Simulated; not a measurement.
**F5P (SMILES FP(F)(F)(F)F): density, localisation and related maps**

The calculation's input:

```
crystal:
  periodic: [false, false, false]
  atoms:
    - {symbol: F, position_ang: [-0.032892, 0.274992, 0.801863]}
    - {symbol: F, position_ang: [-1.905844, -0.942290, 0.705228]}
    - {symbol: F, position_ang: [-0.873583, 1.748759, -0.654271]}
    - {symbol: F, position_ang: [-2.587809, 1.186587, 0.666361]}
    - {symbol: F, position_ang: [-1.547813, -0.251555, -1.390679]}
    - {symbol: P, position_ang: [-1.389620, 0.403284, 0.025647]}
basis:
  gaussian:
    orbitals: def2-TZVPD
hamiltonian:
  xc: {name: PBE0}
output: {forces: true, orbitals: {seedname: orbitals}}
```

Run with:

```sh
dft run input.yaml --threads 1 --pin off --max-ram 2610MiB --events-out events.jsonl --progress --plain --runs-dir runs
```

Geometry: PBE0-D3(BJ)/def2-SVP.

Theory: isolated molecule in a Gaussian basis; Kohn-Sham density functional theory, functional PBE0.

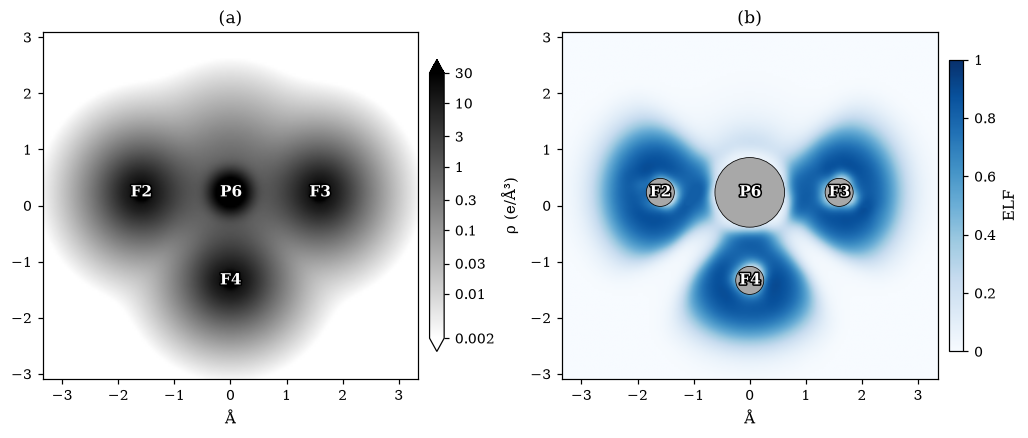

Figure 1. (a) electron density; (b) ELF on the plane of atoms F2, P6 and F4. Grey discs cover the atomic cores in the ELF map.

What does the map show?

- The plane passes through F and P nuclei.
- P–F (1.59 Å): ρ at the midpoint is about 1.4 e/Å³; the ELF peaks at about 0.80 between the atoms: a polar covalent bond.
- The ELF also peaks beside F4, F2 and F3, away from the bonds: lone-pair regions.

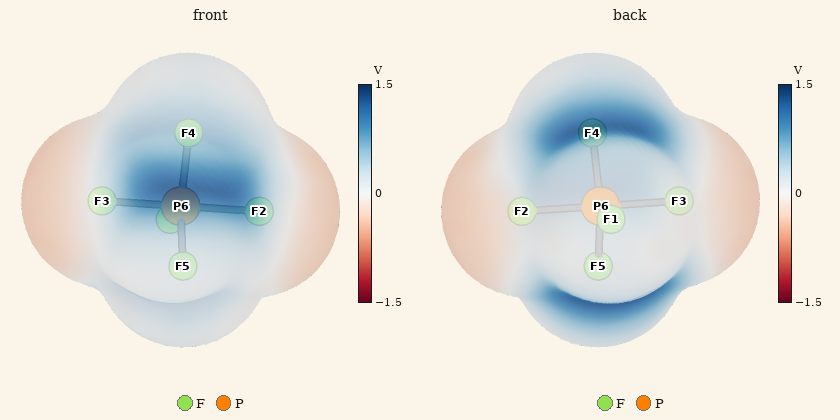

Figure 2. The molecular electrostatic potential painted on the density surface at 0.001 e/bohr³, seen from the front and from behind; the colour scale runs from red (negative) to blue (positive).

Describe the electrostatic potential map.

The most negative region (about −0.3 V) lies over F2 and F3, the most positive (about +1.3 V) over P6.

What dipole moment does the calculation give?

Its dipole moment is zero.

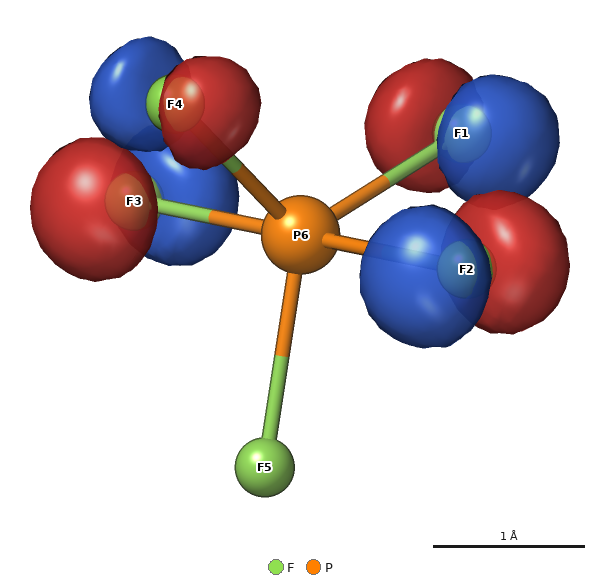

Figure 3. The HOMO at ±0.3 Å⁻³ᐟ² (red and blue are the two phases), seen at an oblique angle.

Describe this orbital and give its energy.

By Hirshfeld shares it lies mainly on F2 (about 30 %), F3 (about 30 %), F1 (about 25 %) and F4 (about 15 %); largely a combination of lone pairs on F2, F3, F1 and F4. It is one of a degenerate set, so its orientation is arbitrary. Its energy is −12.22 eV.

The run behind this (6 atoms in its input) needed 35 s (wall time) on one thread of AMD EPYC (Zen 3). The host was shared, and the program was a development build.
